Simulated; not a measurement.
# Electrostatic potential of arsenene monolayer

Arsenene monolayer between vacuum on both sides (r²SCAN-D4, 18 × 18 k-points in the plane). The curve is the electrostatic potential energy of an electron, averaged over planes parallel to the surface; zero is the valence edge.

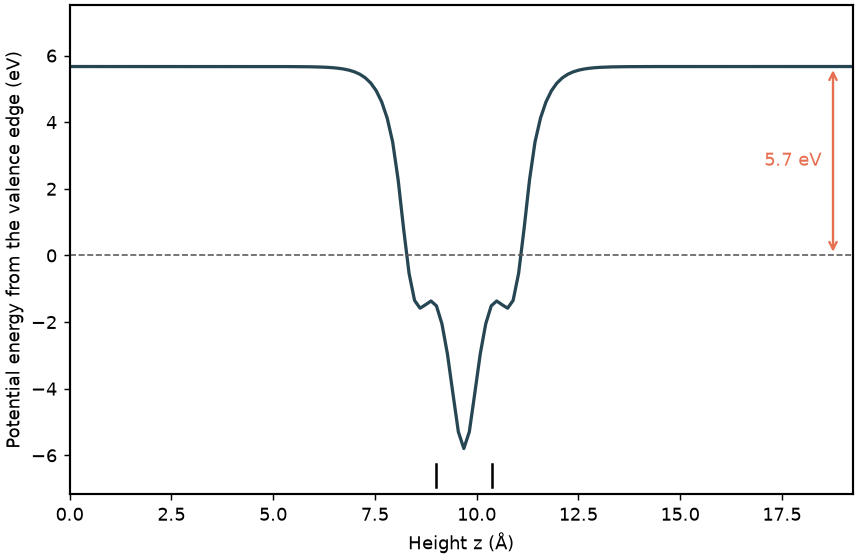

Away from the layers the potential is flat, and its height above the valence edge is the ionisation energy: 5.7 eV on both faces. The ticks at the foot mark the two atomic layers, 1.4 Å from the first to the last. Near the atoms the curve depends on how their cores are smoothed; only its flat parts count here. Whether such a sheet can be made isn't tested here.

Values given without a source come from calculations.

Run time: 22 s on 4 threads of Arm Neoverse V2, shared host (SCF, bands and DOS, r2SCAN-D4, As, 2 atoms, k-mesh 18×18×1, cutoff 500 eV).
